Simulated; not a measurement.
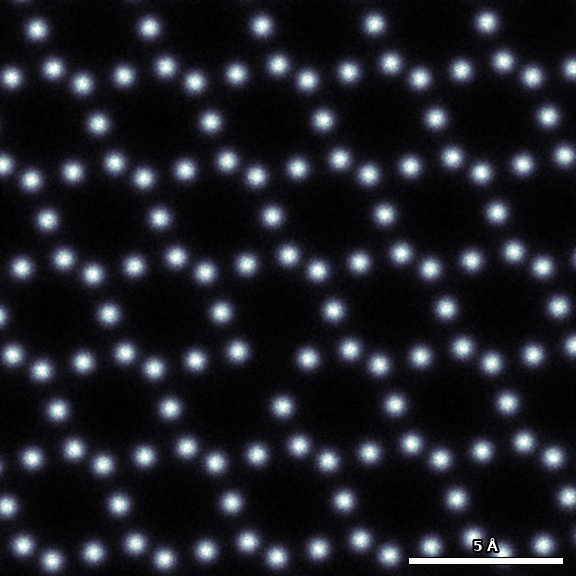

Dark-field STEM-like image of Pm (P6_3mc, No. 186) along [101]. Simulation: incoherent imaging, intensity Z^1.7 per atom, probe width 0.50 Å, thin sample. The probe carries 25 % of its weight in a tail 2.5 times as wide. Shot noise was added.

The sample is 1 repeat (12.9 Å) thick. One point defect was put into the perfect crystal, without relaxing the atoms around it. Brightness is counted from the darkest point of the image. Host structure: coordinates from a relaxation at fixed volume with DFT PBE, scalar-relativistic, plane waves, PAW.

**Where is the defect (in Å from the left and the top edge), and what does its contrast suggest?**

At about 9 Å from the left and 12 Å from the top. The column has all but vanished there, which points to a vacancy or a much lighter atom. The column holds 1 atom (Pm) through the sample, and one Pm atom is missing, so its peak vanishes.

Cost: the PBE fixed-volume relaxation behind this (4 atoms in its input) took 82 s (wall time) on 8 threads (processor not recorded). The program was a development build.
